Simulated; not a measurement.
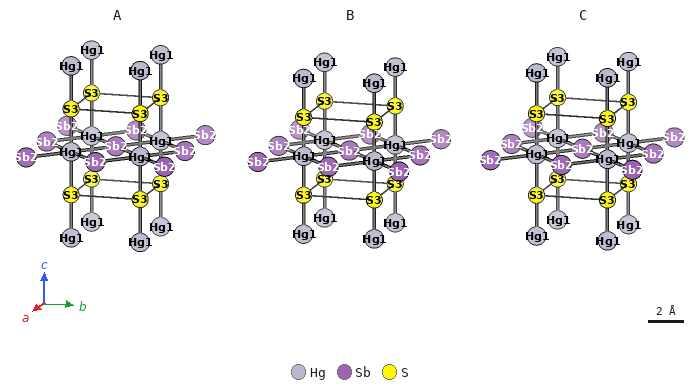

3 geometries from one relaxation of crystalline HgSbS (a generated structure, set up in P4/mmm) (coarse preliminary run), in shuffled order. A ball-and-stick model of the cell of the calculation, seen slightly off an axis.

Method: DFT PBE, scalar-relativistic, plane waves, PAW. (plane-wave cutoff 420 eV; k-point mesh 4 × 4 × 4; occupations gaussian; smearing width 0.1 eV; no spin polarisation; cell and atoms relaxed; force threshold 0.04 eV/Å; at most 70 steps)

Q: Order the frames from highest to lowest energy.

A: B, C, A. They are steps 0, 1, 4, at +136 meV per atom, +43.1 meV per atom relative to the last. The atoms keep their places relative to the cell (all moves are under 0.005 Å). The drawn cell changes as follows: a = b 4.255 → 4.158 Å (−2.3 %), c 4.612 → 5.094 Å (+10.5 %); the volume changes by +5.5 %. Near-neighbour distances that change, for instance: Hg1–S3 2.306 → 2.547 Å, Hg1–Sb2 3.009 → 2.940 Å. The space group stays P4/mmm (No. 123). After 3 accepted moves (4 points after the start) the energy has fallen by 136 meV per atom. All forces vanish by symmetry, so only the cell relaxes. Pressure: 5.54 GPa at the start and 0.15 GPa at the end. At 1 point the geometry stayed and the basis and grid were re-selected for the new cell (energy shift of 0.4 meV per atom at most each time). The run took 10 s on 1 thread of Arm Neoverse V2 (shared host), peak memory 0.37 GiB.
